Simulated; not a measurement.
# Si₇Ge: an alloy's bands

An alloy of Ge and Si with 87.5 % of Si (Si₇Ge, 16 atoms in one periodic arrangement; its atoms are relaxed, its cell lies between those of the end members). The parent structure has space group P6₃/mmc, while Si and Ge by themselves take the diamond structure. The map gives the weight that the alloy's states hold at each wave vector k of the small cell. For this picture levels are drawn 200 meV wide (full width at half height); bright means much weight. Computed with r²SCAN (a plane-wave cutoff of 500 eV and 6 × 6 × 6 k-points). Zero is the highest filled state on the path.

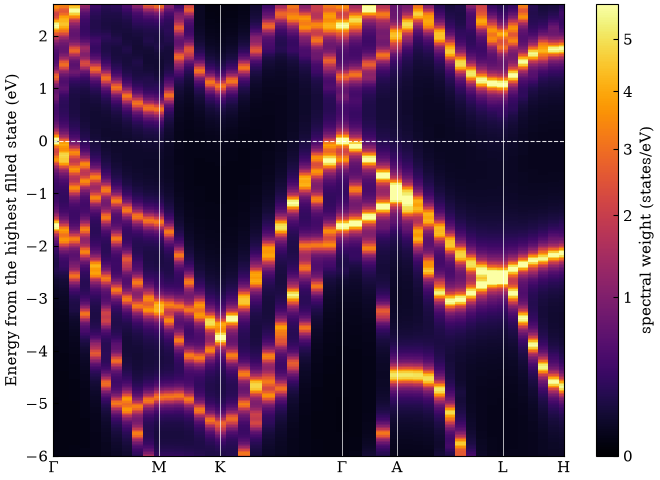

The table counts levels that hold over a fifth of a state; what lies within 0.08 eV is counted together and can hold more than one state. Of the labelled points, M has the lowest empty level, at 0.60 eV.

| point | highest filled level (eV) | small-cell states held | lowest empty level (eV) | small-cell states held  |
| --- | --- | --- | --- | --- |
| Γ | 0.00 | 1.96 | 1.21 | 0.87 |
| M | −1.55 | 0.99 | 0.60 | 0.96 |
| K | −3.50 | 0.99 | 1.03 | 0.99 |
| A | −0.87 | 1.90 | 1.77 | 0.24 |
| L | −2.53 | 1.98 | 1.07 | 1.96 |
| H | −2.15 | 1.95 | 1.74 | 1.90 |

On the mesh of k-points the gap is smaller, 0.50 eV, so an edge lies off this path. Semilocal gaps are too small as a rule, and one small cell can't show the smooth broadening of a true random alloy. Spin–orbit coupling is left out.

Measured cost: 48 s on 8 threads of AMD EPYC 7B13 (Zen 3), shared host (SCF, states at listed k-points, fields at the nuclei and DOS, r2SCAN, Si7Ge, 16 atoms, k-mesh 6×6×6, cutoff 500 eV).
